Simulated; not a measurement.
**(ZnSe)1(CdS)3 [001] superlattice, started as zinc blende: phonon inputs changed**

Wanted: the effect of changed and faulty phonon settings on (ZnSe)1(CdS)3 [001] superlattice, started as zinc blende.

Main program and level: unnamed code; DFT PBEsol, scalar-relativistic, plane waves, PAW.

The structure was built from a prototype and need not be the compound's stable phase.

## 1. The structure

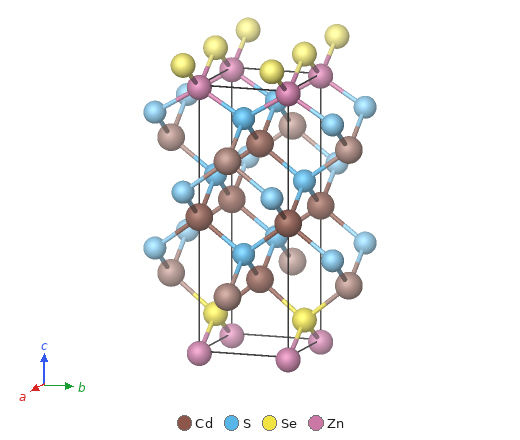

Start, viewed slightly off an axis; cadmium brown, sulfur blue, selenium yellow, zinc pink. Some periodic images of atoms are drawn too.

## 2. Linear response at the zone centre

The cell comes from relaxations at this level that are not shown. The zone centre is the only wavevector solved here; it holds the modes that light can see, as far as symmetry allows. The response to a homogeneous field gives the Born charges and the dielectric tensor, and its change with displacement the Raman tensors.

Contents of input.yaml:

```yaml
crystal:
  lattice:
    - [2.8852800901, 2.8852800901, 0.0]
    - [-2.8658988429, 2.8658988429, 0.0]
    - [0.0, 0.0, 11.632415122]
  atoms:
    - { symbol: Cd, position: [0.5, 0.5, 0.248404159] }
    - { symbol: Cd, position: [0.0, 0.0, 0.5036513241] }
    - { symbol: Cd, position: [0.5, 0.5, 0.7585619731] }
    - { symbol: S, position: [0.0, 0.5, 0.3752888898] }
    - { symbol: S, position: [0.5, 0.0, 0.6303445507] }
    - { symbol: S, position: [0.0, 0.5, 0.8859766234] }
    - { symbol: Se, position: [0.5, 0.0, 0.1069985851] }
    - { symbol: Zn, position: [0.0, 0.0, -0.0092261051] }
kpoints:
  mp_grid: { grid: [8, 8, 2] }
hamiltonian:
  xc: pbesol
scf:
  occupations: { method: fixed }
output:
  eigenvalues: true
phonons:
  method: dfpt
  dielectric: true
  rigid_motions: translations
  raman: true
```

Command:

```bash
$ dft run input.yaml --threads 8 --pin off --max-ram 14336MiB --backend cpu --events-out ev --progress --plain --runs-dir out
```

Numbers of over 12 decimals in the logs are rounded to 6 here.

Output:

```text
Engine: dft, aarch64-unknown-linux-gnu
Pseudopotentials: kind: paw
Pseudopotential: Cd, paw, valence charge 20, recommended cutoff 420 eV (normal), Cd.paw
Pseudopotential: S, paw, valence charge 6, recommended cutoff 420 eV (normal), S.paw
Pseudopotential: Se, paw, valence charge 16, recommended cutoff 420 eV (normal), Se.paw
Pseudopotential: Zn, paw, valence charge 12, recommended cutoff 420 eV (normal), Zn.paw
Functional definition: PBEsol
  exchange = pbesol_x
  correlation = pbesol_c
Crystal: 8 atoms, lattice volume = 192.375 Å³
Basis set: ecut = 420 eV, 3775 PW (Γ), exchange–correlation on 60×60×160 points (8 copies of the dense FFT grid, shifted against one another)
Bands: 64, of which v1, the nominal top of the filled ones, is band 53 counted from 1 (52 counted from 0)
Symmetry: 4 space group operations
k-points: 68 of 128 (irreducible under 1 space group operation, time reversal used)
Non-local potential: Cd, projectors of the file, l = 0: 3, l = 1: 2, l = 2: 2, l = 3: 1
Non-local potential: S, projectors of the file, l = 0: 2, l = 1: 2, l = 2: 2
Non-local potential: Se, projectors of the file, l = 0: 2, l = 1: 2, l = 2: 3, l = 3: 1
Non-local potential: Zn, projectors of the file, l = 0: 2, l = 1: 2, l = 2: 3, l = 3: 1
PAW form: soft (Blöchl's): semilocal exchange-correlation on the pseudo side does not see the compensation charge
PAW frozen core: Cd, regenerated for the run's functional, and the local potential with it (the file was generated under x = pbe(κ = 0.804, μ = 0.219515), c = pbe(β = 0.066725))
PAW frozen core: S, regenerated for the run's functional, and the local potential with it (the file was generated under x = pbe(κ = 0.804, μ = 0.219515), c = pbe(β = 0.066725))
PAW frozen core: Se, regenerated for the run's functional, and the local potential with it (the file was generated under x = pbe(κ = 0.804, μ = 0.219515), c = pbe(β = 0.066725))
PAW frozen core: Zn, regenerated for the run's functional, and the local potential with it (the file was generated under x = pbe(κ = 0.804, μ = 0.219515), c = pbe(β = 0.066725))
PAW one-centre angular grid: Cd, 590 points (default); XC on 64 Gauss nodes
PAW one-centre angular grid: S, 110 points (default); XC on 64 Gauss nodes
PAW one-centre angular grid: Se, 590 points (default); XC on 64 Gauss nodes
PAW one-centre angular grid: Zn, 590 points (default); XC on 64 Gauss nodes
Initial density: superposition of atomic densities (neutral atoms: chi_scale 0, normalization atom), corrected by the library's trained network
Initial wavefunctions: pseudopotential atomic-orbital guess
Functional: x = pbesol(κ = 0.804, μ = 0.123457), c = pbesol(β = 0.046)
SCF iter   1: F=—  HF=-35917.132933 eV  |F-HF|=—  |Δ(HF+E_count)|=         —  Δρ=5.05e-3  dr2=6.52e-2  ethr=1.77e-3  ⟨swp⟩=5.0  Hψ=13209  notcnv=0  defer=581
preconditioner: auto → Resta (q_TF=auto, 2.470 Å⁻¹)  ε∞=5.1  [insulator: Δε(μ)=0.863 eV  Ē_g=11.275 eV  n_scr=56 (ndim 8)  ℏωp=22.7 eV  f_vac=0.124  ε∞_Penn≈5.1]
SCF iter   2: F=—  HF=-35917.117120 eV  |F-HF|=—  |Δ(HF+E_count)|=   1.58e-2  Δρ=1.90e-3  dr2=1.13e-2  ethr=6.15e-5  ⟨swp⟩=2.9  Hψ=7446  notcnv=0  defer=612
SCF iter   3: F=—  HF=-35917.114610 eV  |F-HF|=—  |Δ(HF+E_count)|=   2.51e-3  Δρ=7.85e-4  dr2=1.12e-3  ethr=1.07e-5  ⟨swp⟩=2.0  Hψ=6532  notcnv=0  defer=612
SCF iter   4: F=—  HF=-35917.114477 eV  |F-HF|=—  |Δ(HF+E_count)|=   1.33e-4  Δρ=3.85e-4  dr2=2.93e-4  ethr=1.05e-6  ⟨swp⟩=2.0  Hψ=5655  notcnv=0  defer=606
SCF iter   5: F=—  HF=-35917.114555 eV  |F-HF|=—  |Δ(HF+E_count)|=   7.80e-5  Δρ=1.37e-4  dr2=5.46e-5  ethr=2.76e-7  ⟨swp⟩=2.0  Hψ=5240  notcnv=0  defer=410
SCF iter   6: F=—  HF=-35917.114609 eV  |F-HF|=—  |Δ(HF+E_count)|=   5.49e-5  Δρ=5.11e-5  dr2=5.39e-6  ethr=5.15e-8  ⟨swp⟩=2.0  Hψ=6805  notcnv=0  defer=329
SCF iter   7: F=—  HF=-35917.114610 eV  |F-HF|=—  |Δ(HF+E_count)|=   1.51e-7  Δρ=1.49e-5  dr2=4.55e-7  ethr=5.08e-9  ⟨swp⟩=2.0  Hψ=6811  notcnv=0  defer=329
SCF iter   8: F=—  HF=-35917.114610 eV  |F-HF|=—  |Δ(HF+E_count)|=   7.27e-7  Δρ=5.10e-6  dr2=4.64e-8  ethr=4.30e-10  ⟨swp⟩=2.0  Hψ=6811  notcnv=0  defer=329
SCF iter   9: F=—  HF=-35917.114610 eV  |F-HF|=—  |Δ(HF+E_count)|=   8.39e-8  Δρ=1.80e-6  dr2=5.58e-9  ethr=4.37e-11  ⟨swp⟩=2.0  Hψ=6820  notcnv=0  defer=329
SCF iter  10: F=—  HF=-35917.114610 eV  |F-HF|=—  |Δ(HF+E_count)|=   9.60e-9  Δρ=3.43e-7  dr2=3.85e-10  ethr=5.26e-12  ⟨swp⟩=2.0  Hψ=6447  notcnv=0  defer=329
SCF iter  11: F=-35917.114610 eV  HF=-35917.114610 eV  |F-HF|=1.46e-11  |Δ(HF+E_count)|=  3.64e-10  Δρ=1.83e-7  dr2=9.93e-11  ethr=1.00e-12  ⟨swp⟩=12.9  Hψ=25883  notcnv=0
SCF 1 converged in 11 iterations: F = -35917.114610 eV  dr2 = 9.93e-11
  greatest PAW one-centre occupation: 1.000 electrons in one spin orbital (limit 2), on the Cd atom at site 0 (counted from 0), in its partial waves of l = 0
DFPT response loops at Γ: preconditioner auto → Resta (q_TF=auto, 2.470 Å⁻¹)  ε∞=8.1 (no band partly filled); β = 1.00, the filter's whole step (`scf.mixing.beta` (0.50) is not read by the response loops at its default; to damp them type it under 1.00, their step now; it binds the ground state too); Broyden in place of MSR1
── the response to a field inside a basis, on 14×14×6 k-points: an SCF that follows is theirs, and a resumed run solves both again ──
Bands: 54, of which v1, the nominal top of the filled ones, is band 53 counted from 1 (52 counted from 0)
k-points: 147
Initial density: handed on by an earlier stage of this run
Initial wavefunctions: pseudopotential atomic-orbital guess (no wavefunctions were taken with the density)
Eigensolver: Dense (147 Hₖ)
SCF iter   1: F=—  HF=-35916.837655 eV  |F-HF|=—  |Δ(HF+E_count)|=         —  Δρ=5.91e-4  dr2=2.29e-4  ethr=1.00e-1
preconditioner: auto → Resta (q_TF=auto, 2.470 Å⁻¹)  ε∞=7.1  [insulator: Δε(μ)=0.958 eV  Ē_g=9.189 eV  n_scr=56 (ndim 8)  ℏωp=22.7 eV  f_vac=0.114  ε∞_Penn≈7.1]
SCF iter   2: F=—  HF=-35916.837697 eV  |F-HF|=—  |Δ(HF+E_count)|=   4.20e-5  Δρ=2.82e-4  dr2=5.04e-5  ethr=2.16e-7
SCF iter   3: F=—  HF=-35916.837730 eV  |F-HF|=—  |Δ(HF+E_count)|=   3.34e-5  Δρ=8.53e-5  dr2=8.70e-6  ethr=4.75e-8
SCF iter   4: F=—  HF=-35916.837732 eV  |F-HF|=—  |Δ(HF+E_count)|=   2.17e-6  Δρ=4.25e-5  dr2=2.58e-6  ethr=8.21e-9
SCF iter   5: F=—  HF=-35916.837731 eV  |F-HF|=—  |Δ(HF+E_count)|=   7.50e-7  Δρ=1.18e-5  dr2=4.83e-7  ethr=2.44e-9
SCF iter   6: F=—  HF=-35916.837732 eV  |F-HF|=—  |Δ(HF+E_count)|=   2.84e-7  Δρ=4.16e-6  dr2=5.60e-8  ethr=4.56e-10
SCF iter   7: F=—  HF=-35916.837732 eV  |F-HF|=—  |Δ(HF+E_count)|=   5.11e-8  Δρ=1.42e-6  dr2=3.29e-9  ethr=5.28e-11
[...]
k-point 2: bands = [... 49 lower, 5.9391, 6.2590, 6.6872, 6.8839, 8.6727, 10.4022, 10.4773, 10.6669, ... 7 higher]
  k-point 67: bands = [... 49 lower, 4.6701, 4.7499, 4.8541, 4.8601, 10.7173, 10.8777, 10.9754, 11.0694, ... 7 higher]
--- Phonons (Γ-DFPT): 16 representative perturbations + reference, on 68 of 128 k-points (Σ response iterations 61) ---
  k mesh reduced under 1 symmetry operation, with k and −k counted as one. Each operation leaves every solved perturbation unchanged. A smaller set is not considered because the run solves the response to a homogeneous field
  ASR residual: 1.128e-4 → 0.000e0 eV/Å²; symmetrization residual: 4.853e-5 eV/Å²
  ASR residual per site (eV/Å²): 3.48e-5 2.05e-5 2.34e-5 9.11e-5 1.13e-4 5.94e-5 3.86e-5 1.09e-4
  Γ frequencies (cm⁻¹): 0.00 0.00 0.00 44.28 44.66 48.16 48.50 61.90 62.26 100.39 111.21 160.83 179.01 204.93 205.84 241.10 241.63 255.11 258.01 258.19 270.20 270.84 291.73 294.15
  ε∞ (high-frequency dielectric tensor):
        6.754132    -0.011998    -0.000000
       -0.011998     6.754132     0.000000
       -0.000000     0.000000     6.719655
  ε⁰ (static dielectric tensor: ions relaxed, cell fixed):
       10.248567    -0.096270    -0.000000
       -0.096270    10.248567    -0.000000
       -0.000000    -0.000000     9.965034
  ε⁰ − ε∞ (ionic part):
        3.494435    -0.084273    -0.000000
       -0.084273     3.494435    -0.000000
       -0.000000    -0.000000     3.245379
  softest optical mode at Γ: 44.28 cm⁻¹; the repairs (sum rule, projections) moved no ω² at Γ by more than (3.29 cm⁻¹)²
  Born effective charges Z* (e; rows j = field, columns β = displacement):
    site 0:
         2.10511   -0.00573   -0.00000
        -0.00573    2.10511   -0.00000
        -0.00000    0.00000    2.18990
    site 1:
         2.13613    0.00057   -0.00000
         0.00057    2.13613   -0.00000
        -0.00000    0.00000    2.27352
    site 2:
         2.12340    0.00326   -0.00000
         0.00326    2.12340   -0.00000
        -0.00000   -0.00000    2.30661
    site 3:
        -2.17887   -0.00085    0.00000
        -0.00085   -2.17887   -0.00000
        -0.00000    0.00000   -2.26575
    site 4:
        -2.13205   -0.01906    0.00000
        -0.01906   -2.13205   -0.00000
         0.00000    0.00000   -2.29422
    site 5:
        -2.26888    0.11702    0.00000
         0.11702   -2.26888   -0.00000
         0.00000    0.00000   -2.04485
    site 6:
        -1.97006   -0.12805    0.00000
        -0.12805   -1.97006   -0.00000
        -0.00000    0.00000   -1.91236
    site 7:
         2.18522    0.03283   -0.00000
         0.03283    2.18522    0.00000
        -0.00000    0.00000    1.74714
  Z* charge neutrality: 3.019e-2 e pre-enforcement
  solved inside a basis spanned on kpoints, on 14×14×6 k-points transformed towards the longest dipole: ε∞ is read to err by 3.0e-2, Z* by 2.7e-2 e (field_mesh: kpoints solves on kpoints); Z* is corrected for what the basis lacks
  Raman tensors (in the event stream and the table raman_tensors.tsv): an entry may err by 9.4e-1 Å², one of the second-order susceptibility by 4.5e0 pm/V (basis, points and sum rule); their sum over the sites missed zero by 1.927e-2 Å² ahead of its enforcement
  optical modes at Γ without the LO–TO term, one row a degenerate level:
      ω (cm⁻¹)  modes    IR ((D/Å)²/amu)  static Raman (Å⁴/amu)  depolarisation
         44.28      1             0.0004                 0.0014           0.750
         44.66      1             0.0027                 0.5329           0.750
         48.16      1             0.0008                 0.1237           0.750
         48.50      1             0.0024                 0.3368           0.750
         61.90      1             0.0172                 5.0714           0.750
         62.26      1             0.0134                 7.0308           0.750
        100.39      1             0.0275                 0.1708           0.645
        111.21      1             0.0317                 6.1827           0.024
        160.83      1             0.2542                20.0587           0.011
        179.01      1             3.1868                 0.6764           0.750
        204.93      1             4.7606                 2.1234           0.005
        205.84      1             5.1195                 1.5614           0.750
        241.10      1            11.4640                27.5255           0.750
        241.63      1            10.0151                10.8024           0.750
        255.11      1            10.6561                37.0022           0.267
        258.01      1             0.2565                 5.5728           0.750
        258.19      1             0.3401                 2.7879           0.750
        270.20      1             0.4634                 4.8071           0.750
        270.84      1             1.1125                 7.6956           0.750
        291.73      1             0.0429                22.7974           0.044
        294.15      1             0.0003               116.4493           0.009
  optical modes at Γ + LO–TO along q̂ = [1.0000, 0.0000, 0.0000]:
      ω (cm⁻¹)  modes    IR ((D/Å)²/amu)  static Raman (Å⁴/amu)  depolarisation
         44.29      1             0.0003                 0.0035           0.750
         44.68      1             0.0019                 0.4823           0.750
         48.17      1             0.0006                 0.1074           0.750
         48.52      1             0.0017                 0.3030           0.750
         61.96      1             0.0138                 4.8049           0.750
         62.33      1             0.0079                 6.4929           0.750
        100.39      1             0.0275                 0.1708           0.645
        111.21      1             0.0317                 6.1827           0.024
        160.83      1             0.2542                20.0587           0.011
        182.29      1             2.4332                 4.9839           0.750
        204.93      1             4.7606                 2.1234           0.005
        210.60      1             2.6331                 3.9107           0.750
        241.38      1            10.6666                18.5917           0.750
        255.11      1            10.6561                37.0022           0.267
        257.36      1             0.1664                 3.7078           0.750
        258.10      1             0.3036                 3.9023           0.750
        267.02      1             1.3247                 0.8196           0.750
        270.41      1             0.6972                 5.9216           0.750
        289.22      1            13.7439                22.1925           0.750
[...]
optical modes at Γ + LO–TO along q̂ = [0.0000, 1.0000, 0.0000]:
      ω (cm⁻¹)  modes    IR ((D/Å)²/amu)  static Raman (Å⁴/amu)  depolarisation
[...]
optical modes at Γ + LO–TO along q̂ = [0.0000, 0.0000, 1.0000]:
      ω (cm⁻¹)  modes    IR ((D/Å)²/amu)  static Raman (Å⁴/amu)  depolarisation
[...]
179.01      1             3.1868                 0.6764           0.750
        205.84      1             5.1195                 1.5614           0.750
        214.75      1             1.1831                14.1352           0.411
        241.10      1            11.4640                27.5255           0.750
        241.63      1            10.0151                10.8024           0.750
        258.01      1             0.2565                 5.5728           0.750
        258.19      1             0.3401                 2.7879           0.750
        270.20      1             0.4634                 4.8071           0.750
        270.84      1             1.1125                 7.6956           0.750
        290.54      1             3.0174                53.7162           0.023
        294.13      1             0.1000               117.6519           0.006
        295.64      1            11.3828                10.6826           0.423
[key lines of the parts left out:]
SCF converged after 11 iterations
Free energy (F): -35917.114610 eV
Fermi energy:    7.034332 eV
```

Elapsed: 31 min, on 8 threads of Arm Neoverse V2, shared host; peak memory 5.7 GiB; 3.9 h of CPU time.

Numbers from this step:

| Item | Value |
| --- | --- |
| gap on the k-mesh | 0.9059 eV |
| volume per atom | 24.05 Å³ |
| sum-rule residual before enforcement | 1.13e-4 eV/Å² |
| miss of the charge sum rule | 0.03019 e |
| estimated error of the dielectric tensor | 0.03030 |
| estimated error of the Born charges | 0.02728 e |
| point group | mm2 |
| highest optical mode at the zone centre (no LO-TO term) | 294.1 cm⁻¹ |
| lowest optical zone-centre mode | 44.28 cm⁻¹ |
| mean high-frequency dielectric constant | 6.743 |
| largest Born charge (third of the trace) | -2.208 e |
| mean static dielectric constant | 10.15 |
| top of the zone-centre spectrum with the field | 295.6 cm⁻¹ |

Without the LO-TO term. Patterns of degenerate modes are one choice out of their space. The modes at Γ (shares of kinetic energy by element, %):

```csv
mode,frequency (cm⁻¹),symmetry,Cd %,S %,Se %,Zn %
1,0.0,acoustic,58,17,14,11
2,0.0,acoustic,58,17,14,11
3,0.0,acoustic,58,17,14,11
4,44.3,B2,66,12,10,12
5,44.7,B1,76,7,17,0
6,48.2,B2,84,13,2,1
7,48.5,B1,83,15,0,2
8,61.9,B2,46,5,23,26
9,62.3,B1,19,18,1,61
10,100.4,A1,73,7,17,2
11,111.2,A1,62,14,6,19
12,160.8,A1,67,1,5,26
13,179.0,B1,32,0,66,2
14,204.9,A1,10,5,53,32
15,205.8,B2,1,2,49,48
16,241.1,B1,17,79,1,3
17,241.6,B2,19,79,2,0
18,255.1,A1,15,79,6,0
19,258.0,B2,14,86,0,0
20,258.2,B1,10,82,0,8
21,270.2,B2,12,87,1,0
22,270.8,B1,5,82,1,12
23,291.7,A1,4,91,0,5
24,294.1,A1,11,86,0,3
```

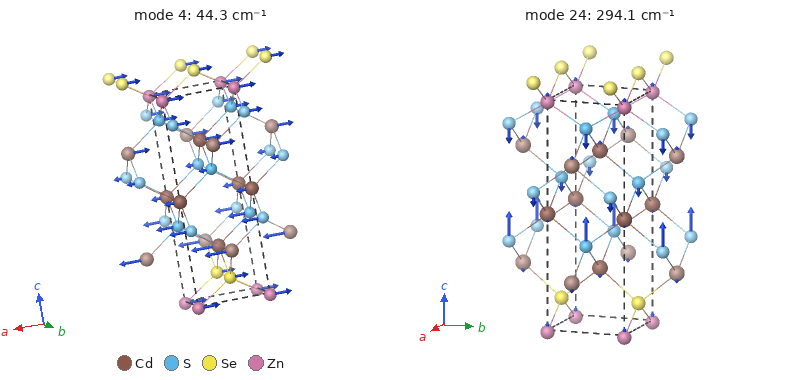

Displacement patterns of modes 4 and 24 at Γ; arrows are exaggerated. Some periodic images of atoms are drawn too.

Before it was imposed, the acoustic sum rule was missed by 1.1e-4 eV/Å² and the charge sum rule by 0.030 e. The charge miss is large and points to the mesh or the basis. The lowest optical mode is real, 44.3 cm⁻¹.

The log warns of the k mesh: “the force constants stand on the 8×8×2 k-mesh, whose period is 8.64 times the interband length at k = (0.0000, 0.0000, 0.0000), direct gap 0.906 eV, under 14: take them and everything formed from them as unconverged”.

## 3. Test: Raman on, field off

The change under test: Raman on, field off. Against the base run the input also has a cap on SCF iterations.

input.yaml, as its differences from that of step 2:

```diff
@@ -20,2 +20,3 @@
   occupations: { method: fixed }
+  max_iter: 90
 output:
@@ -24,4 +25,3 @@
   method: dfpt
-  dielectric: true
-  rigid_motions: translations
+  dielectric: false
   raman: true
```

Output:

```text
Error: invalid value for `phonons.raman`: set without dielectric: true under method: dfpt — Raman tensors are formed of the response to a field; remove raman, or set dielectric: true
```

The job ended after 0.02 s (8 threads; peak memory 0.031 GiB).

The program refused the input before any cycle.

The program's message: “Error: invalid value for `phonons.raman`: set without dielectric: true under method: dfpt — Raman tensors are formed of the response to a field; remove raman, or set dielectric: true”

The fault put into the input: Raman tensors without the field response.

## 4. What came out

* highest optical mode at the zone centre (no LO-TO term), base: 294 cm⁻¹
* lowest optical zone-centre mode, base: 44.3 cm⁻¹

In words: With Raman on, field off the run was refused at the start: Raman tensors without the field response. With the field response the log warns that the k mesh is coarse for the force constants too, so the frequencies may not be converged. The starting cell was built on a prototype and not taken from a measurement, so the phase need not exist. These are harmonic frequencies at zero temperature: anharmonic shifts, linewidths and thermal expansion are left out.

[Logs are printed without paths, hosts, clocks, repeated set-up lines and the standing remarks that a program may print on its own settings, such as how far it seeks lower states.]

[Hosts, paths, dates, database ids (printed as entryN), source tags and the programs' standing remarks are cut or masked in the printed files.]
